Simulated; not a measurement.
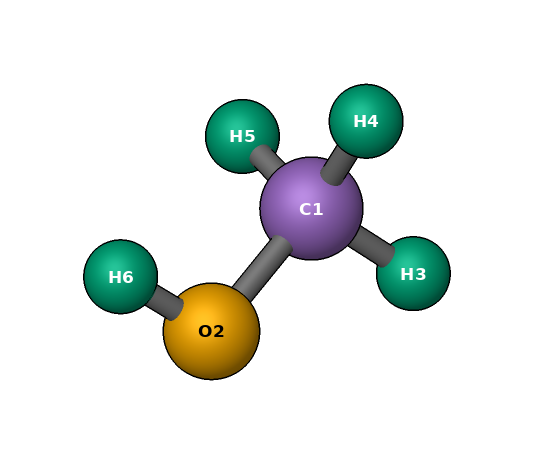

The questions are on Mulliken charges. The computed structure is the end point of a PBE0-D4/def2-TZVP optimisation. No frequency run is at hand to confirm it as a minimum. Level of theory: RKS PBE0-D4/def2-TZVP.

Give the Mulliken charges atom by atom.

```json
{"atom": "C1", "value (e)": "−0.19"}
{"atom": "O2", "value (e)": "−0.46"}
{"atom": "H3", "value (e)": "0.13"}
{"atom": "H4", "value (e)": "0.11"}
{"atom": "H5", "value (e)": "0.11"}
{"atom": "H6", "value (e)": "0.31"}
```

Mulliken values depend strongly on the basis set and can even reverse the polarity of a bond.

The PBE0-D4/def2-TZVP relaxation behind this (6 atoms in its input) took 2.3 s on 4 threads of Arm Neoverse V1. The host was shared, and the program was a development build.
